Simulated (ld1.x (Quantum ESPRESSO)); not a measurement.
**Pseudopotential generation for K: PAW, PBE**

Aim: build the potential from the settings below, then test how well it stands in for the atom: other configurations, scattering, ghost states and the plane-wave cutoff that it needs.

Program: ld1.x (Quantum ESPRESSO) 7.5. Reference atom: PBE, scalar-relativistic, spherical and spin-unpolarised. All values are calculated.

## (1) The atom and the settings

The settings as typed:

| Quantity | Value |
| --- | --- |
| element | potassium (K, Z = 19) |
| type | PAW |
| frozen core | [Ne] |
| valence charge | 9 |
| reference configuration | 3s2 3p6 4s1 4p0 |
| partial waves | 3s (bound): rcut 1.80, rcutus 2.15 bohr; 4s (bound): rcut 1.80, rcutus 2.15 bohr; 3p (bound): rcut 2.55, rcutus 2.85 bohr; 4p (bound, empty): rcut 2.55, rcutus 2.85 bohr; 3d channel at 0.4 Ry: rcut 2.00, rcutus 2.25 bohr; 3d channel at 1.95 Ry: rcut 2.00, rcutus 2.25 bohr |
| local potential | all-electron potential smoothed inside 1.70 bohr (lloc = -1) |
| core correction | Bessel-smoothed model core inside 1.90 bohr |
| augmentation charge | PSQ, inside the norm-conserving radii |

The nodes and maxima of the atom's own shells, from an earlier all-electron run, set the scale for the radii.

All-electron outer shells of the reference configuration (PBE, scalar-relativistic, ld1.x):

```tsv
shell	level (eV)	outermost node (bohr)	outermost maximum (bohr)
2s	-353.41	0.11	0.32
2p	-280.12	–	0.26
3s	-35.34	0.48	1.08
3p	-18.81	0.45	1.15
4s	-2.32	1.59	4.18
4p	-0.80	1.88	5.71
```

## (2) Generation

K.in

```
 &input
   title='K', zed=19., rel=1, dft='PBE', iswitch=3,
   config='[Ar] 3d-2 4s1 4p0',
   nld=3, rlderiv=3.10, eminld=-5.0, emaxld=5.0, deld=0.02
 /
 &inputp
   pseudotype=3, lpaw=.true., tm=.true., lloc=-1, rcloc=1.70,
   nlcc=.true., new_core_ps=.true., rcore=1.90,
   which_augfun='PSQ', rmatch_augfun_nc=.true.,
   file_pseudopw='K.UPF', file_wfcaegen='ae.wfc', file_wfcncgen='nc.wfc', file_beta='beta', file_chi='chi', file_wfcusgen='us.wfc'
 /
6
3S  1  0   2.00   0.00  1.80  2.15  0.0
4S  2  0   1.00   0.00  1.80  2.15  0.0
3P  2  1   6.00   0.00  2.55  2.85  0.0
4P  3  1   0.00   0.00  2.55  2.85  0.0
3D  3  2  -2.00   0.40  2.00  2.25  0.0
3D  3  2  -2.00   1.95  2.00  2.25  0.0
 &test
   configts(1)='3s2 3p6 4s1 4p0'
 /
```

Command:

```bash
$ ld1.x < K.in > K.out
```

What the program wrote to K.out (without the banner and most projector matrices):

```text
     Program LD1 v.7.5
     --------------------------- All-electron run ----------------------------

     K
     scalar relativistic calculation

     atomic number is 19.00
     dft =PBE   lsd =0 sic =0 latt =0  beta=0.20 tr2=1.0E-14
     Exchange-correlation= PBE
                           (   1   4   3   4   0   0   0)
     mesh =1165 r(mesh) = 100.03909 a.u. xmin = -7.00 dx = 0.01250
     1 Ry =  13.60569312 eV, c = 137.03599908

     n l     nl                  e(Ry)          e(Ha)          e(eV)
     1 0     1S 1( 2.00)      -258.8808      -129.4404     -3522.2524
     2 0     2S 1( 2.00)       -25.9748       -12.9874      -353.4056
     2 1     2P 1( 6.00)       -20.5884       -10.2942      -280.1191
     3 0     3S 1( 2.00)        -2.5976        -1.2988       -35.3428
     3 1     3P 1( 6.00)        -1.3828        -0.6914       -18.8133
     4 0     4S 1( 1.00)        -0.1704        -0.0852        -2.3190
     4 1     4P 1( 0.00)        -0.0591        -0.0296        -0.8045

     final scf error:  5.6E-15 reached in  24 iterations

     Etot =   -1204.175386 Ry,    -602.087693 Ha,  -16383.640768 eV

     Ekin =    1211.394882 Ry,     605.697441 Ha,   16481.867017 eV
     Encl =   -2865.721864 Ry,   -1432.860932 Ha,  -38990.132255 eV
     Eh   =     516.863059 Ry,     258.431529 Ha,    7032.280166 eV
     Exc  =     -66.711463 Ry,     -33.355732 Ha,    -907.655696 eV

     normalization and overlap integrals

     s(1S/1S) =  1.000000  <r> =   0.0811  <r2> =    0.0088  r(max) =   0.0533
     s(2S/2S) =  1.000000  <r> =   0.3876  <r2> =    0.1781  r(max) =   0.3184
     s(2P/2P) =  1.000000  <r> =   0.3506  <r2> =    0.1524  r(max) =   0.2640
     s(3S/3S) =  1.000000  <r> =   1.2687  <r2> =    1.8646  r(max) =   1.0839
     s(3P/3P) =  1.000000  <r> =   1.4349  <r2> =    2.4503  r(max) =   1.1538
     s(4S/4S) =  1.000000  <r> =   5.0068  <r2> =   29.0044  r(max) =   4.1810
     s(4P/4P) =  1.000000  <r> =   7.1301  <r2> =   59.2675  r(max) =   5.7148

     ------------------------ End of All-electron run ------------------------

     --------------------- Generating PAW atomic setup --------------------

      Generating local potential from pseudized AE potential:
      Matching radius rcloc =   1.7000

      Local pseudo, rcloc= 1.700 Estimated cut-off energy=     8.58 Ry

      Computing core charge for nlcc:

       r > 1.90 : true rho core
      Core charge pseudized with two Bessel functions
      Integrated core pseudo-charge :   0.00
      Wfc-us  3S rcutus= 2.129  Estimated cut-off energy=    11.91 Ry
      Wfc-us  4S rcutus= 2.129  Estimated cut-off energy=    24.35 Ry
      Wfc-us  3P rcutus= 2.874  Estimated cut-off energy=    10.43 Ry
      Wfc-us  4P rcutus= 2.874  Estimated cut-off energy=    19.84 Ry
      Wfc-us  3D rcutus= 2.238  Estimated cut-off energy=    23.10 Ry
      Wfc-us  3D rcutus= 2.238  Estimated cut-off energy=    40.77 Ry

     Required augmentation: PSQ   radius:    2.850000

     Q pseudized with Bessel functions
     Expected ecutrho=     105.4393 due to l1=  2   l2=  2

     Estimated PAW energy = -112.936636 Ryd

     The PAW screened D coefficients
     2.42432     1.26657     0.00000     0.00000     0.00000     0.00000
     1.26657     0.45508     0.00000     0.00000     0.00000     0.00000
     0.00000     0.00000    -0.94077     0.20572     0.00000     0.00000
     0.00000     0.00000     0.20572     0.05757     0.00000     0.00000
     0.00000     0.00000     0.00000     0.00000    -0.08528    -0.08890
     0.00000     0.00000     0.00000     0.00000    -0.08890    -0.68639

     The PAW descreened D coefficients (US)
     1.29840     0.04179     0.00000     0.00000     0.00000     0.00000
     0.04179    -0.24200     0.00000     0.00000     0.00000     0.00000
     0.00000     0.00000     2.76131    -0.09664     0.00000     0.00000
     0.00000     0.00000    -0.09664    -0.86871     0.00000     0.00000
     0.00000     0.00000     0.00000     0.00000     0.55304     0.57126
     0.00000     0.00000     0.00000     0.00000     0.57126    -0.94754

     ------------------- End of pseudopotential generation -------------------

     [... the all-electron block is printed once more ...]


     Computing logarithmic derivative in   3.11687
     Computing logarithmic derivative in   3.11687
     Computing the partial wave expansion
     R is outside the sphere for l=    0 j= 0.00
     R is outside the sphere for l=    0 j= 0.00
     R is outside the sphere for l=    1 j= 0.00
     R is outside the sphere for l=    1 j= 0.00
     R is outside the sphere for l=    2 j= 0.00
     R is outside the sphere for l=    2 j= 0.00

     ---------------------- Testing the pseudopotential ----------------------

     K
     scalar relativistic calculation

     atomic number is 19.00   valence charge is  9.00
     dft = SLA  PW   PBX  PBC   lsd =0 sic =0 latt =0  beta=0.20 tr2=1.0E-14
     mesh =1165 r(mesh) = 100.03909 xmin = -7.00 dx = 0.01250

     n l     nl             e AE (Ry)        e PS (Ry)    De AE-PS (Ry)
     1 0     3S   1( 2.00)       -2.59765       -2.59764       -0.00001
     2 1     3P   1( 6.00)       -1.38276       -1.38274       -0.00001
     2 0     4S   1( 1.00)       -0.17044       -0.17044       -0.00000
     3 1     4P   1( 0.00)       -0.05913       -0.05913       -0.00000

     eps = 8.5E-16  iter =  4

     Etot =   -1204.175386 Ry,    -602.087693 Ha,  -16383.640768 eV
     Etotps =  -112.936635 Ry,     -56.468317 Ha,   -1536.581197 eV

     Ekin =      69.742431 Ry,      34.871215 Ha,     948.894113 eV
     Encl =    -161.558679 Ry,     -80.779340 Ha,   -2198.117810 eV
     Ehrt =      45.591104 Ry,      22.795552 Ha,     620.298575 eV
     Ecxc =     -66.711491 Ry,     -33.355746 Ha,    -907.656074 eV
     (Ecc =      -0.000842 Ry,      -0.000421 Ha,      -0.011454 eV)

     ---------------------- End of pseudopotential test ----------------------
```

Run time: 1.2 s. Hardware: 1 thread of Neoverse-V2, shared host. (Generation and the later configuration tests together.)

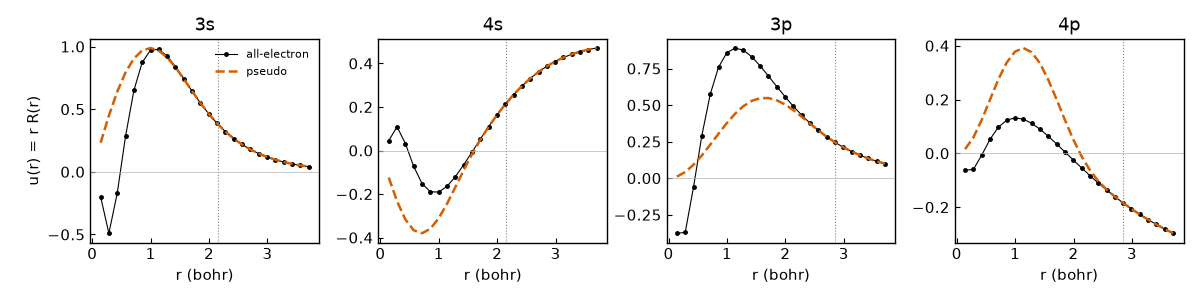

Bound waves of the atom and their pseudo partners (3s, 4s, 3p, 4p), with the matching radii dotted. The curves join 26 sampled radii, too few to resolve the innermost nodes.

## (3) Testing the new file in other configurations

K.test.in

```
 &input
   title='K', zed=19., rel=1, dft='PBE', iswitch=2,
   config='[Ar] 3d-2 4s1 4p0'
 /
 &test
   file_pseudo='K.UPF', nconf=6,
   configts(1)='3s2 3p6 4s1 4p0',
   configts(2)='3s2 3p6 4s0 4p0',
   configts(3)='3s2 3p6 4s0.5 4p0',
   configts(4)='3s2 3p6 4s0 4p1',
   configts(5)='3s2 3p5 4s1 4p0',
   configts(6)='3s1 3p6 4s1 4p0'
 /
```

Command:

```bash
$ ld1.x < K.test.in > K.test.out
```

K.test.out, the pseudopotential blocks, each with the warnings that came before it:

```text
     ---------------------- Testing the pseudopotential ----------------------

     K
     scalar relativistic calculation

     atomic number is 19.00   valence charge is  9.00
     dft =SLA  PW   PBX  PBC   lsd =0 sic =0 latt =0  beta=0.20 tr2=1.0E-14
     mesh =1165 r(mesh) = 100.03909 xmin = -7.00 dx = 0.01250

     n l     nl             e AE (Ry)        e PS (Ry)    De AE-PS (Ry)
     1 0     3S   1( 2.00)       -2.59765       -2.59764       -0.00001
     2 1     3P   1( 6.00)       -1.38276       -1.38274       -0.00001
     2 0     4S   1( 1.00)       -0.17044       -0.17044       -0.00000
     3 1     4P   1( 0.00)       -0.05913       -0.05913       -0.00000

     eps = 8.5E-16  iter =  4

     Etot =   -1204.175386 Ry,    -602.087693 Ha,  -16383.640768 eV
     Etotps =  -112.936635 Ry,     -56.468317 Ha,   -1536.581197 eV

     Ekin =      69.742431 Ry,      34.871215 Ha,     948.894113 eV
     Encl =    -161.558679 Ry,     -80.779340 Ha,   -2198.117810 eV
     Ehrt =      45.591104 Ry,      22.795552 Ha,     620.298575 eV
     Ecxc =     -66.711491 Ry,     -33.355746 Ha,    -907.656074 eV
     (Ecc =      -0.000842 Ry,      -0.000421 Ha,      -0.011454 eV)

     ---------------------- End of pseudopotential test ----------------------

     ---------------------- Testing the pseudopotential ----------------------

     K
     [...]
     n l     nl             e AE (Ry)        e PS (Ry)    De AE-PS (Ry)
     1 0     3S   1( 2.00)       -3.04669       -3.05668        0.00999  !
     2 1     3P   1( 6.00)       -1.82895       -1.83760        0.00865  !
     2 0     4S   1( 0.00)       -0.45678       -0.45763        0.00084
     3 1     4P   1( 0.00)       -0.27572       -0.28562        0.00990  !

     eps = 1.3E-15  iter = 13

     Etot =   -1203.858303 Ry,    -601.929152 Ha,  -16379.326636 eV
     Etotps =  -112.619305 Ry,     -56.309653 Ha,   -1532.263706 eV
     dEtot_ae =       0.317083 Ry
     dEtot_ps =       0.317330 Ry,   Delta E=      -0.000247 Ry

     [...]
     ---------------------- End of pseudopotential test ----------------------

     ---------------------- Testing the pseudopotential ----------------------

     K
     [...]
     n l     nl             e AE (Ry)        e PS (Ry)    De AE-PS (Ry)
     1 0     3S   1( 2.00)       -2.80496       -2.80808        0.00312
     2 1     3P   1( 6.00)       -1.58916       -1.59186        0.00269
     2 0     4S   1( 0.50)       -0.31483       -0.31498        0.00015
     3 1     4P   1( 0.00)       -0.17550       -0.17648        0.00098

     eps = 6.6E-15  iter =  7

     Etot =   -1204.054743 Ry,    -602.027371 Ha,  -16381.999332 eV
     Etotps =  -112.815962 Ry,     -56.407981 Ha,   -1534.939353 eV
     dEtot_ae =       0.120643 Ry
     dEtot_ps =       0.120673 Ry,   Delta E=      -0.000030 Ry

     [...]
     ---------------------- End of pseudopotential test ----------------------

     ---------------------- Testing the pseudopotential ----------------------

     K
     [...]
     n l     nl             e AE (Ry)        e PS (Ry)    De AE-PS (Ry)
     1 0     3S   1( 2.00)       -2.70644       -2.69713       -0.00932  !
     2 1     3P   1( 6.00)       -1.48995       -1.48131       -0.00864  !
     2 0     4S   1( 0.00)       -0.21941       -0.21752       -0.00189
     3 1     4P   1( 1.00)       -0.10196       -0.10138       -0.00058

     eps = 9.4E-15  iter = 21

     Etot =   -1204.061261 Ry,    -602.030630 Ha,  -16382.088016 eV
     Etotps =  -112.822926 Ry,     -56.411463 Ha,   -1535.034114 eV
     dEtot_ae =       0.114125 Ry
     dEtot_ps =       0.113708 Ry,   Delta E=       0.000417 Ry

     [...]
     ---------------------- End of pseudopotential test ----------------------

     Warning: n=2, l=1 expected 0 nodes, found 1
     ---------------------- Testing the pseudopotential ----------------------

     K
     [...]
     n l     nl             e AE (Ry)        e PS (Ry)    De AE-PS (Ry)
     1 0     3S   1( 2.00)       -3.56091       -3.71532        0.15441  !
     2 1     3P   1( 5.00)       -2.30865       -2.42705        0.11840  !
     2 0     4S   1( 1.00)       -0.63218       -0.64344        0.01126  !
     3 1     4P   1( 0.00)       -0.42433       -0.55163        0.12730  !

     eps = 4.2E-15  iter = 28

     Etot =   -1202.343089 Ry,    -601.171544 Ha,  -16358.711095 eV
     Etotps =  -111.040444 Ry,     -55.520222 Ha,   -1510.782212 eV
     dEtot_ae =       1.832297 Ry
     dEtot_ps =       1.896190 Ry,   Delta E=      -0.063893 Ry

     [...]
     ---------------------- End of pseudopotential test ----------------------

     Warning: n=1, l=0 expected 0 nodes, found 1
     ---------------------- Testing the pseudopotential ----------------------

     K
     [...]
     n l     nl             e AE (Ry)        e PS (Ry)    De AE-PS (Ry)
     1 0     3S   1( 1.00)       -3.60095       -3.83035        0.22940  !
     2 1     3P   1( 6.00)       -2.34480       -2.51920        0.17440  !
     2 0     4S   1( 1.00)       -0.63555       -0.65246        0.01692  !
     3 1     4P   1( 0.00)       -0.42586       -0.55362        0.12776  !

     eps = 4.8E-15  iter = 12

     Etot =   -1201.088869 Ry,    -600.544435 Ha,  -16341.646569 eV
     Etotps =  -109.741265 Ry,     -54.870632 Ha,   -1493.105968 eV
     dEtot_ae =       3.086517 Ry
     dEtot_ps =       3.195370 Ry,   Delta E=      -0.108854 Ry

     [...]
     ---------------------- End of pseudopotential test ----------------------
```

The tests as a table, with energies relative to 3s2 3p6 4s1 4p0. A star marks tests that logged a warning.

```csv
valence configuration,charge,ΔE all-electron (eV),error AE − PS (meV)
3s2 3p6 4s0 4p0,+1,4.314,-3.4
3s2 3p6 4s0.5 4p0,+0.5,1.641,-0.4
3s2 3p6 4s0 4p1,0,1.553,+5.7
3s2 3p5 4s1 4p0 *,+1,24.930,-869
3s1 3p6 4s1 4p0 *,+1,41.994,-1481
```

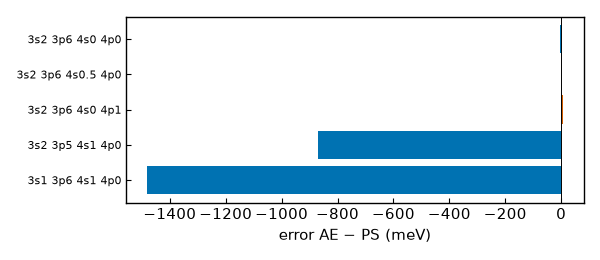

Error of the potential in each test configuration.

## (4) Logarithmic derivatives

Taken from the files of the generation run. The phase is arctan(r·u′/u) with u = r·R, unwrapped, with energies in Ry. A pole is an energy at which the radial function vanishes at the test radius. The pseudo phase is shifted by a multiple of π to meet the all-electron one at the reference energy. Levels narrower than the energy grid can be missing from the poles. Left out: p, where the overlap operator is not positive , so their phases aren't trusted. The last column is the largest difference on the grid between −1 and +1 Ry.

| channel | radius (bohr) | reference (Ry) | poles AE | poles PS | window around the reference with phases within 0.05 rad (Ry) | largest difference near zero (rad) |
| --- | --- | --- | --- | --- | --- | --- |
| s | 3.12 | -0.17 | -2.57, 2.06 | -2.57, 2.08 | below 4.2 | 0.001 |
| d | 3.12 | 0.40 | 0.59, 3.87 | 0.59, 3.83 | the whole range | 0.001 |

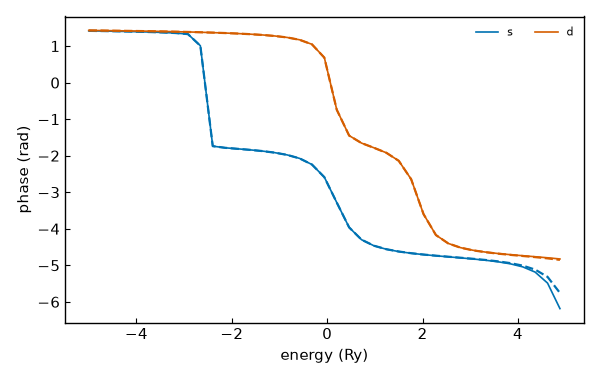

Phases by channel: all-electron solid, pseudo dashed.

## (5) Cutoff and ghost test in a Bessel basis

A separate test, outside the generator: the pseudo-atom's Hamiltonian at the reference potential is diagonalised in spherical Bessel functions j_l(qr) that vanish at 20 bohr, with q² up to the cutoff.

No cutoffs are read. The overlap operator is not positive in p (lowest eigenvalue -7.200), so the test is not defined there. The ghost test is not conclusive.

## (6) Outcome

| quantity | value |
| --- | --- |
| cutoffs | not determined |
| bound ghosts | not determined |
| largest test error (AE − PS) | -1481 meV, for 3s1 3p6 4s1 4p0 (one of 2 tests with a warning) |
| largest phase difference near zero energy, channels read | 0.001 rad |
| lowest eigenvalue of the overlap (Bessel basis) | -7.200 (p) |
| density cutoff estimated by the generator | 105 Ry |

In words: The overlap operator is not positive definite in p, so a plane-wave run would break down once the basis is large enough. The worst unpolarised test, 3s1 3p6 4s1 4p0, is off by 1481 meV on 42.0 eV; by total energies transferability rates as poor. No cutoffs are read. Ghosts could not be judged. Near zero energy the phases of the channels with partial waves that could be evaluated agree within 0.001 rad. These are tests on the free atom; a crystal test is still owed.
